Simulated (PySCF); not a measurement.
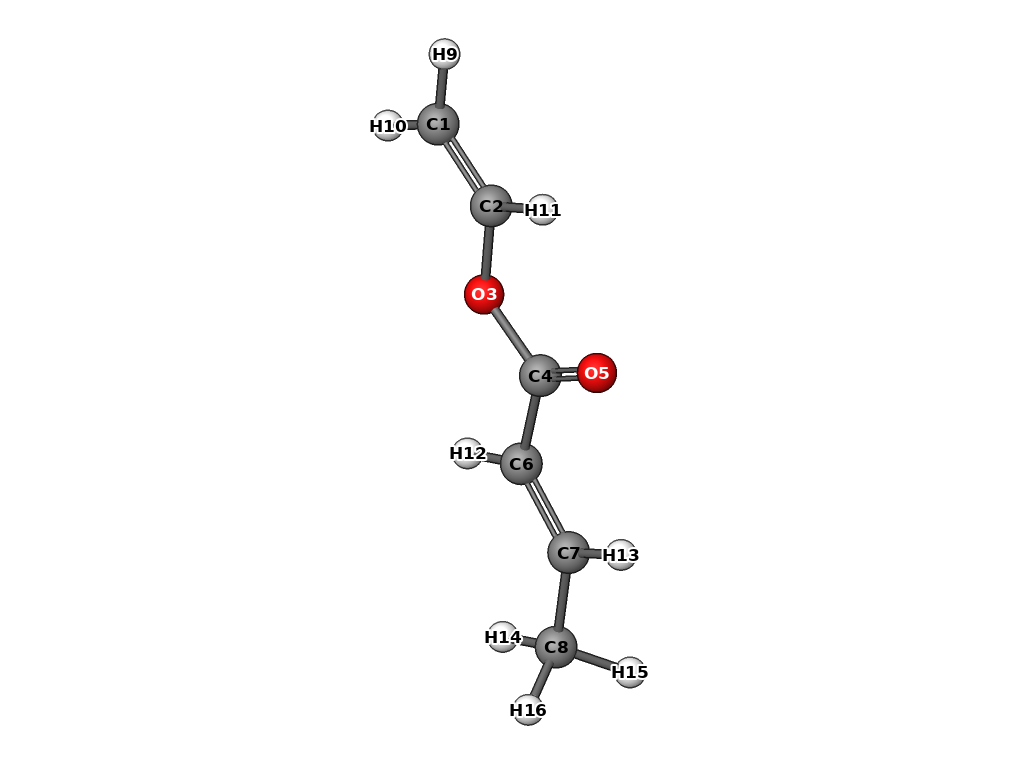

The questions are on isotropic NMR shieldings of the H atoms. The geometry was computed by an optimisation with PBE0-D3(BJ)/def2-SVP. No frequency run is at hand to confirm it as a minimum. Level of theory: GIAO PBE0/pcSseg-1 NMR shielding, non-relativistic, IEF-PCM water (PySCF 2.14.0).

List the isotropic NMR shieldings of the H atoms.

```csv
atom,σ (ppm)
H9,26.22
H10,25.96
H11,23.44
H12,25.18
H13,23.65
H14,29.10
H15,28.98
H16,28.98
```

The PBE0/pcSseg-1 NMR shielding run behind this (16 atoms in its input) took 21 s of wall time on one thread of Intel Xeon Platinum 8581C, with a peak memory of 0.93 GiB. The host was shared with other jobs.
